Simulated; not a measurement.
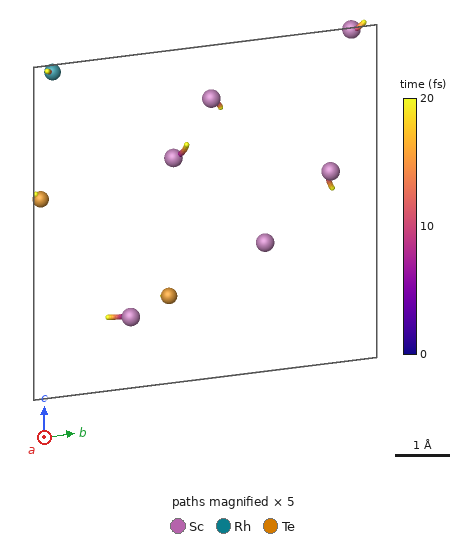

First-principles dynamics of an amorphous cell of composition Sc6Te2Rh (9 atoms in the cell), 20 fs long. Dots mark each atom's position at evenly spaced times, coloured by time; spheres stand at the starting positions. The excursions are magnified 5 times. Seen along the a axis in the simulation cell.

The calculation used DFT, PAW plane waves, PBE. Set-up: plane-wave cutoff 420 eV; k-point mesh 3 × 3 × 3; Fermi-Dirac smearing 0.1 eV; constant energy (NVE); velocities drawn for 300 K; time step 1 fs.

Input
```yaml
crystal:
  lattice:
    - [5.090646, -1.011375, -0.411723]
    - [0.450922, 6.433677, 0.453379]
    - [0.309437, 0.336859, 6.155659]
  atoms:
    - { symbol: Sc, position: [0.514506, 0.517981, 0.839868] }
    - { symbol: Sc, position: [0.683527, 0.674862, 0.386862] }
    - { symbol: Sc, position: [0.758848, 0.283507, 0.213523] }
    - { symbol: Sc, position: [0.993742, 0.40772, 0.675566] }
    - { symbol: Sc, position: [0.513583, 0.926229, 0.995308] }
    - { symbol: Sc, position: [0.224058, 0.865638, 0.576669] }
    - { symbol: Rh, position: [0.039735, 0.055274, 0.979125] }
    - { symbol: Te, position: [0.751054, 0.020774, 0.601123] }
    - { symbol: Te, position: [0.2766, 0.394775, 0.262649] }
kpoints:
  mp_grid: { grid: [3, 3, 3] }
magnetization:
  spin_polarized: false
scf:
  occupations: { method: fermi_dirac, width: 0.1 }
hamiltonian:
  pseudopotentials: { kind: paw }
  xc: pbe
basis:
  ecutwfc: 420
md:
  timestep: 1.0
  n_steps: 20
  ensemble: nve
  temperature: 300.0
  initial_velocities: maxwell_boltzmann
  seed: 639781
```

Command:
```bash
dft run input.yaml --threads 2 --pin off --max-ram 2560MiB --backend cpu --events-out ev --progress --plain --runs-dir out
```

Describe the motion.

In the second half of the run the atoms are, in the root-mean-square, this far from where they began (common drift taken out): Sc 0.06 Å, Rh 0.04 Å, Te 0.02 Å. The run lasts only 20 fs, too short to tell vibration from diffusion. Over the second half the temperature averages 323 K (spread ±31 K). The potential energy is still drifting at the end, so the run hasn't reached equilibrium. The potential energy in the second half lies on average 2.6 meV per atom below the first frame.

Limits of the set-up: the cell has an odd number of electrons but was run without spin polarisation; the k-point mesh is coarse for a cell with partly filled bands; the periodic images lie only 5.2 Å apart, so the values are limited by the cell's size.

The run took 2.4 min on 2 threads of Arm Neoverse V1 (shared host), peak memory 0.65 GiB.
